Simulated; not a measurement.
# Quasiparticle gap of MgI2/MgI2 (1T bilayer), part 2 of 2

Wanted: the gap of MgI2/MgI2 (1T bilayer) with a many-body correction, and the time that it takes.

PBE, then G0W0 on it, plane waves, PAW. Known limits of the many-body steps: finite bands, screening cutoff and k mesh; no spin-orbit coupling in G0W0.

So far. Step 3 (The PBE band structure): Over mesh and path the gap is 3.545 eV, from k = Γ to k = (0.500, 0.000, 0.000). The least direct gap found is 3.956 eV, at k = Γ. The program's warnings for this run: xc potential rough in thin density.

## (4) One-shot GW

G0W0 replaces the xc potential by a self-energy built once from the orbitals of the start. Levels are corrected in the window of bands that the input names, at points of the mesh.

This step: G0W0 on PBE, plane waves, PAW.

File input.yaml:

```yaml
crystal:
  lattice:
    - [4.1287607801, 0.0, 0.0]
    - [-2.06438039, 3.5756117217, 0.0]
    - [0.0, 0.0, 43.6]
  atoms:
    - { symbol: Mg, position: [0.0, 0.0, 0.4215036239] }
    - { symbol: I, position: [0.3333333333, 0.6666666667, 0.4599560001] }
    - { symbol: I, position: [0.6666666667, 0.3333333333, 0.3829690009] }
    - { symbol: Mg, position: [0.3333333333, 0.6666666667, 0.5785012685] }
    - { symbol: I, position: [0.0, 0.0, 0.6170309991] }
    - { symbol: I, position: [0.6666666667, 0.3333333333, 0.540040629] }
  periodic: [true, true, false]
kpoints:
  mp_grid: { grid: [3, 3, 1] }
hamiltonian:
  xc: pbe
scf:
  occupations: { method: fixed }
  convergence: { dr2_threshold: 1.0e-10 }
gw:
  n_empty_bands: 949
  ecut_chi: 75.0
  qp_bands: [v2, c2]
  qp_kpoints: band_edges
  screening: { model: contour_deformation }
```

Launch:

```
$ dft run input.yaml --threads 4 --pin off --max-ram 17510MiB --backend cpu --events-out ev --progress --plain --runs-dir out
```

Numbers of over 12 decimals in the logs are rounded to 6 here.

The log of the run:

```text
[...]
Crystal: 6 atoms, lattice volume = 643.660 Å³
Basis set: ecut = 420 eV, 12409 PW (Γ)
Bands: 53, of which v1, the nominal top of the filled ones, is band 44 counted from 1 (43 counted from 0)
Symmetry: 6 space group operations
[...]
k-points: 3 of 9 (time reversal used)
[...]
SCF iter   1: F=—  HF=-33905.285183 eV  |F-HF|=—  |Δ(HF+E_count)|=         —  Δρ=5.55e-4  dr2=5.10e-3  ethr=1.77e-3  ⟨swp⟩=8.3  Hψ=690  notcnv=0  defer=20
[...]
SCF iter  11: F=-33905.282278 eV  HF=-33905.282278 eV  |F-HF|=1.31e-10  |Δ(HF+E_count)|=  4.80e-10  Δρ=2.43e-8  dr2=5.26e-12  ethr=1.00e-12  ⟨swp⟩=38.0  Hψ=1181  notcnv=0
the search or the solves at the SCF's close seem to have found levels that the self-consistency loop had missed (the run counts 1). By its estimate they hold under 1e-12 electrons; where the run keeps them, the occupations were computed again with them
SCF 1 converged in 11 iterations: F = -33905.282278 eV  dr2 = 5.26e-12
[...]
G₀W₀ screening: q 1/3
[... further progress lines ...]
[...]
SCF converged after 11 iterations
Free energy (F): -33905.282278 eV
[...]
Internal energy: -33905.282278 eV  (E = F + TS)
E sigma→0 (E₀):  -33905.282278 eV
Fermi energy:    -6.294252 eV
[...]
--- Band table (eV) ---
  k-point 0: bands = [... 40 lower, -6.3486, -6.3486, -6.2943, -6.2943, -2.3511, -1.8631 (-1.8631°), -1.4074 (-1.4074°), -1.3439 (-1.3439°), ... 5 higher]
  k-point 1: bands = [... 40 lower, -7.0504, -6.7688, -6.7286, -6.6126, -2.3106, -2.1901, -0.9642, -0.7440, ... 5 higher]
  k-point 2: bands = [... 40 lower, -7.3210, -7.1424, -7.1329, -6.9626, -1.9587, -1.9035, -0.2476, 0.0283, ... 5 higher]
  ° read free of the cell's end (the report's vacuum.weakly_bound_levels)
--- G₀W₀: contour deformation, 6 samples at zero and on the imaginary axis and 1 off it, 9 q-points, 949 empty bands' worth ---
  eigenvalues of the whole cell's RPA ε∞ on this k-mesh (on a slab, of 1 + 4πα/V) = 1.2286, 2.3194, 2.3194; static W/v taken at q = 0 is 0.515973
  gw.qp_kpoints: band_edges: 3 of 3 stored k-points solved, in 1 pass; an edge of the gap read off the rows below is read off those points alone
    ik  band        ε_KS         Σx   Σc(E_QP)       V_xc       Z   E_QP_lin       E_QP  E_QP is
     0    43     -6.2943   -17.9449     1.7681   -15.0787  0.7866    -7.4111    -7.3923  root
     0    44     -6.2943   -17.9449     1.7681   -15.0787  0.7866    -7.4111    -7.3923  root
     0    45     -2.3511    -6.7902    -3.4087   -10.8558  0.8177    -1.6888    -1.6943  root
     0    46     -1.8631    -6.7380    -3.4530   -10.9549  0.8136    -1.0910    -1.0993  root
     1    43     -6.7286   -17.5249     1.8436   -14.5343  0.7828    -7.8978    -7.8755  root
     1    44     -6.6126   -17.6281     1.8106   -14.7039  0.7846    -7.7463    -7.7262  root
     1    45     -2.3106    -6.4259    -3.4771   -10.5927  0.8061    -1.6146    -1.6209  root
     1    46     -2.1901    -6.3068    -3.5081   -10.5162  0.8055    -1.4822    -1.4889  root
     2    43     -7.1329   -16.9568     1.8604   -13.9760  0.7822    -8.2743    -8.2532  root
     2    44     -6.9626   -17.1378     1.8057   -14.2231  0.7836    -8.0920    -8.0715  root
     2    45     -1.9587    -6.7923    -3.4126   -10.8967  0.8053    -1.2605    -1.2669  root
     2    46     -1.9035    -7.0071    -3.4365   -11.1626  0.8041    -1.1775    -1.1845  root
```

Wall time 12 min (4 threads of Arm Neoverse V1, shared host); peak memory 13 GiB.

Numbers from this step:

```
bands summed                                    : 993
plane waves in the screening matrix             : 895
q-points in the mesh                            : 9
G0W0 gap over the corrected points              : 5.698 eV
k of the valence top                            : 0, 0, 0
k of the conduction bottom                      : 0, 0, 0
starting gap on the mesh                        : 3.943 eV
Z at the valence top                            : 0.7866
Z at the conduction bottom                      : 0.8177
least direct G0W0 gap over the corrected points : 5.698 eV
```

Over all 3 irreducible mesh points the G0W0 gap is 5.698 eV, direct, at k = Γ. The PBE gap of this run on the mesh is 3.943 eV. The two states that bound the G0W0 gap lie that far apart at the start, so the correction of the gap is 5.698 − 3.943 = +1.755 eV. The start of this run differs from the step before in mesh (6×6×1 and 3×3×1).

Labels follow the order of the start: v1 is the top filled band, c1 the lowest empty one; levels that stay degenerate share a row, the window can cut a multiplet, doubted levels are not marked in this list, bands outside the window were not corrected, and the list may be a part of the corrected levels. Levels before and after the correction, in eV, zero at the valence-band top of each column:

|  | conduction bottom | valence top |
| --- | --- | --- |
| Kohn-Sham | 3.94 | 0.00 |
| G0W0 | 5.70 | 0.00 |

|  | level | occupation | energy (eV) |
| --- | --- | --- | --- |
| Kohn-Sham | Γ v2-v1 | 2 | 0.000 |
| Kohn-Sham | Γ c1 | 0 | 3.943 |
| Kohn-Sham | Γ c2 | 0 | 4.431 |
| G0W0 | Γ v2-v1 | 2 | 0.000 |
| G0W0 | Γ c1 | 0 | 5.698 |
| G0W0 | Γ c2 | 0 | 6.293 |

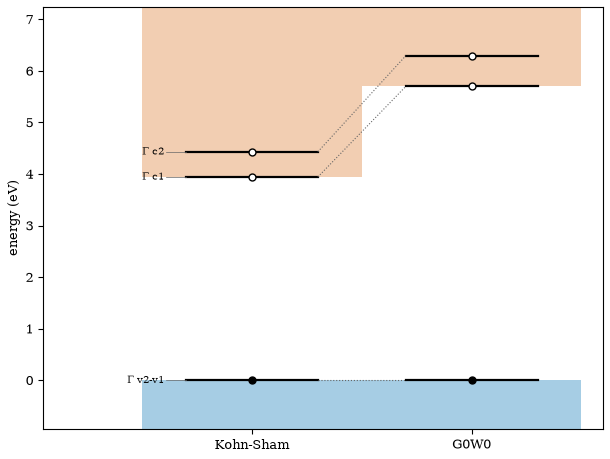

Levels before and after the correction. Shaded: valence and conduction bands. Filled marks are occupied levels, open marks empty ones.

The parts of the quasiparticle energy for the two states that bound the G0W0 gap, in eV on the run's own scale (QP = start + Σx + Σc − Vxc, with Σc at the quasiparticle energy):

| edge | k | band | start | Σx | Σc | Vxc | Z | QP |
| --- | --- | --- | --- | --- | --- | --- | --- | --- |
| valence top | Γ | 43 | −6.294 | −17.945 | 1.768 | −15.079 | 0.787 | −7.392 |
| conduction bottom | Γ | 45 | −2.351 | −6.790 | −3.409 | −10.856 | 0.818 | −1.694 |

## (5) Spin-orbit coupling in PBE

This run has two-component orbitals with spin-orbit coupling.

This step: DFT, PBE with spin-orbit coupling, plane waves, PAW.

input.yaml, the sections that differ from step 4:

```yaml
kpoints:
  mp_grid: { grid: [6, 6, 1] }
  band_path:
    path: [[0.0, 0.0, 0.0], [0.5, 0.0, 0.0], [0.3333333333, 0.3333333333, 0.0]]
    npoints: 1
scf:
  occupations: { method: fixed }
  n_extra_bands: 12
magnetization:
  noncollinear: true
  spin_orbit: true
output:
  eigenvalues: true
  forces: true
  stress: true
  write_density: true
  write_potential: true
  elf: true
  volumetric_format: npy
# crystal, hamiltonian: as in step 4
# gw: removed
```

The log of the run:

```text
[...]
non-collinear run that drives no moment, with spin-orbit: no starting moment large enough to seed its density (crystal.atoms[].spin), no starting occupations that ask for one, no magnetisation constraint and no magnetic field, so the semilocal B_xc is pinned to zero
Crystal: 6 atoms, lattice volume = 643.660 Å³
Basis set: ecut = 420 eV, 12409 PW (Γ), exchange–correlation on 60×60×600 points (8 copies of the dense FFT grid, shifted against one another)
Bands: 100, of which v1, the nominal top of the filled ones, is band 88 counted from 1 (87 counted from 0)
Symmetry: 6 space group operations + 6 with time reversal
[...]
k-points: 7 of 36 (time reversal used)
Projection manifold: j_resolved (fully-relativistic pseudo-atomic orbitals)
[...]
SCF iter   1: F=—  HF=-33918.050491 eV  |F-HF|=—  |Δ(HF+E_count)|=         —  Δρ=9.38e-3  dr2=1.06e0  dr2_m=0.00e0 (ungated)  ethr=1.23e-3  |M|=0.00e0 ∫|m|=0.00e0 μB  |m|>n=0.0e0 m-floor=0.0e0 τ_xc=0.0e0  β_m=0.30  ⟨swp⟩=2.0  Hψ=3910  notcnv=0  defer=56
[...]
spin=Noncollinear: Resta preconditioning applied to the charge; magnetization (m_x, m_y, m_z) channels mix plain (no charge-response kernel on spin).
SCF iter   2: F=—  HF=-33917.852706 eV  |F-HF|=—  |Δ(HF+E_count)|=   1.98e-1  Δρ=6.36e-3  dr2=4.04e-1  dr2_m=0.00e0 (ungated)  ethr=1.20e-3  |M|=0.00e0 ∫|m|=0.00e0 μB  |m|>n=0.0e0 m-floor=0.0e0 τ_xc=0.0e0  β_m=0.54  ⟨swp⟩=3.3  Hψ=773  notcnv=0  defer=56
[...]
site 1: m = (+0.0000, +0.0000, +0.0000) μB, |m| = 0.0000 μB  (R = 1.20 Å)
  site 2: m = (+0.0000, +0.0000, +0.0000) μB, |m| = 0.0000 μB  (R = 1.20 Å)
  site 3: m = (+0.0000, +0.0000, +0.0000) μB, |m| = 0.0000 μB  (R = 1.20 Å)
  site 4: m = (+0.0000, +0.0000, +0.0000) μB, |m| = 0.0000 μB  (R = 1.20 Å)
  site 5: m = (+0.0000, +0.0000, +0.0000) μB, |m| = 0.0000 μB  (R = 1.20 Å)
Free energy (F): -33917.787066 eV
[...]
Internal energy: -33917.787066 eV  (E = F + TS)
E sigma→0 (E₀):  -33917.787066 eV
Fermi energy:    -5.960499 eV
[...]
--- Forces (eV/Å), atoms counted from 1 ---
  atom   1  Mg     0.00000000     0.00000000    -0.02625132
  atom   2  I     -0.00000000     0.00000000     0.00491449
  atom   3  I      0.00000000    -0.00000000    -0.11419928
  atom   4  Mg     0.00000000    -0.00000000     0.02645436
  atom   5  I      0.00000000    -0.00000000     0.11402240
  atom   6  I     -0.00000000     0.00000000    -0.00494719
  max |Σ_I F_I| component: 6.53e-6 eV/Å
--- 2D stress c σ (N/m, compression-positive) ---
        2.039353      -0.000000       0.000000
       -0.000000       2.039353       0.000000
        0.000000       0.000000       0.000000
  P = ½ c Tr σ = 2.0394 N/m
--- Band table (eV; the first three rows and the last of 7) ---
  k-point 0: bands = [... 84 lower, -6.0173, -6.0173, -5.9605, -5.9605, -2.3583, -2.3583, -1.8694 (-1.8694°), -1.8694 (-1.8694°), ... 8 higher]
  k-point 1: bands = [... 84 lower, -6.3280, -6.3148, -6.1640, -6.1582, -1.6204 (-1.6204°), -1.6154 (-1.6154°), -1.4999 (-1.4999°), -1.4954 (-1.4954°), ... 8 higher]
  k-point 2: bands = [... 84 lower, -6.5728, -6.5603, -6.3959, -6.3911, -2.3193, -2.3079, -2.2006, -2.1878, ... 8 higher]
  k-point 6: bands = [... 84 lower, -7.0503, -7.0267, -6.9576, -6.9091, -1.9740, -1.9734, -1.9141, -1.9036, ... 8 higher]
  ° read free of the cell's end (the report's vacuum.weakly_bound_levels)
[key lines of the parts left out:]
SCF converged after 9 iterations
Magnetization: |M| = 0.0000 μB,  M = (+0.0000, +0.0000, +0.0000) μB
```

Elapsed: 94 s, on 4 threads; peak memory 4.1 GiB; 6.2 min of CPU time.

This step gave:

| Item | Value |
| --- | --- |
| gap | 3.189 eV |
| valence top at | Γ |
| conduction bottom at | M |
| least direct gap | 3.602 eV |
| cell height | 43.60 Å |
| thickness between outer atoms | 10.21 Å |
| ionisation potential (top face) | 5.957 eV |
| electron affinity (top face) | 2.768 eV |

Over mesh and listed points the gap is 3.189 eV, from k = Γ to k = (0.500, 0.000, 0.000). The least direct gap found is 3.602 eV, at k = Γ. PBE+SOC against PBE: 3.189 − 3.545 = −0.356 eV, with the same mesh, set of files (read in its fully relativistic form for the spin-orbit run) and cutoff, and both edges at the same k points. The spin-orbit run sees mesh and listed points alone, so its gap is an upper bound: the coupling can move an edge off these points, the more so as this crystal has no centre of inversion, and the change over the zone, its sign included where it is small, is not known.

## (6) The runs together

Each gap is the least one over the points named; times are wall times on shared hosts, not benchmarks. A G0W0 time includes the run's own self-consistent start. Runs with listed points see these and the mesh alone, so an edge that moves elsewhere is missed. Rows marked * are further runs, not shown as steps, whose inputs differ from the G0W0 step on the same start in the columns given; solver thresholds can differ too.

| level | mesh | files, cutoff | bands summed, screening | points | gap (eV) | valence top | conduction bottom | least direct gap (eV) | time |
| --- | --- | --- | --- | --- | --- | --- | --- | --- | --- |
| PBE | 6×6×1 | soft_2 PAW, 420 eV | - | mesh and path | 3.545 | Γ | (0.500, 0.000, 0.000) | 3.956 | 22 s |
| PBE+SOC | 6×6×1 | soft_2 PAW, 420 eV | - | mesh and listed points | 3.189 | Γ | (0.500, 0.000, 0.000) | 3.602 | 94 s |
| G0W0@PBE* | 3×3×1 | soft_2 PAW, 420 eV | 427, 41 eV | all 3 irreducible mesh points | 5.506 | Γ | Γ | 5.506 | 2.1 min |
| G0W0@PBE | 3×3×1 | soft_2 PAW, 420 eV | 993, 75 eV | all 3 irreducible mesh points | 5.698 | Γ | Γ | 5.698 | 12 min |

## (7) Results

| Property | Result |
| --- | --- |
| PBE gap over mesh and path | 3.545 eV, from k = Γ to k = (0.500, 0.000, 0.000) |
| G0W0@PBE gap over all 3 irreducible mesh points | 5.698 eV, direct, at k = Γ |
| PBE+SOC gap over mesh and listed points | 3.189 eV |
| GW settings | 3×3×1 mesh, 949 empty bands, screening to 75 eV |
| known limits | finite bands, screening cutoff and k mesh; no spin-orbit coupling in G0W0 |

**Reading.** Over all 3 irreducible mesh points the G0W0 gap is 5.698 eV, direct, at k = Γ. The PBE gap of this run on the mesh is 3.943 eV. The two states that bound the G0W0 gap lie that far apart at the start, so the correction of the gap is 5.698 − 3.943 = +1.755 eV. The valence state moves by −7.392 − (−6.294) = −1.098 eV and the conduction state by −1.694 − (−2.351) = +0.657 eV, on the run's own scale; with 427 bands the edge states move by −0.756 and +0.807 eV, so the split between the edges depends on the bands and cutoff. Over mesh and path, PBE puts the conduction bottom at k = (0.500, 0.000, 0.000), where no G0W0 correction was computed. The G0W0 gap over the whole zone is therefore not known from this run; at its settings it can only be equal to or under the 5.698 eV found, and no correction is carried over from another point. For the start itself the gap is 3.545 eV over mesh and path and 3.943 eV on the mesh of the G0W0 run, in runs that differ in mesh (6×6×1 and 3×3×1). From 427 bands and 41 eV to 993 bands and 75 eV the gap moves by 5.698 − 5.506 = +0.192 eV; bands and screening cutoff rise together, so their parts are not told apart. Two runs can't test a law of convergence, so the limit is not known. PBE+SOC against PBE: 3.189 − 3.545 = −0.356 eV, with the same mesh, set of files (read in its fully relativistic form for the spin-orbit run) and cutoff, and both edges at the same k points. The spin-orbit run sees mesh and listed points alone, so its gap is an upper bound: the coupling can move an edge off these points, the more so as this crystal has no centre of inversion, and the change over the zone, its sign included where it is small, is not known. What spin-orbit coupling does to the G0W0 levels was not computed, so no sum with the G0W0 gap is formed. The G0W0 runs are scalar-relativistic. No pair of G0W0 runs that differ in the mesh alone is shown (3×3×1 is a supercell whose nearest images lie 12 Å apart), so the error from the mesh is not known here. G0W0 is shown with one set of atomic data (soft_2 PAW), so the error from the files is not known here.

[Paths, hosts, dates, memory and timing lines, banners, echoed tables and standing remarks are left out of the program output.]

[Logs are printed without paths, hosts, clocks, repeated set-up lines and the standing remarks that a program may print on its own settings, such as how far it seeks lower states.]

[Runs of the session that timed out or met a known fault of the program may be left out.]

[Cells called generated may have been cut or substituted from an entry of the Crystallography Open Database or the Materials Project.]

[Hosts, paths, dates, database ids (printed as entryN), source tags and the programs' standing remarks are cut or masked in the printed files.]
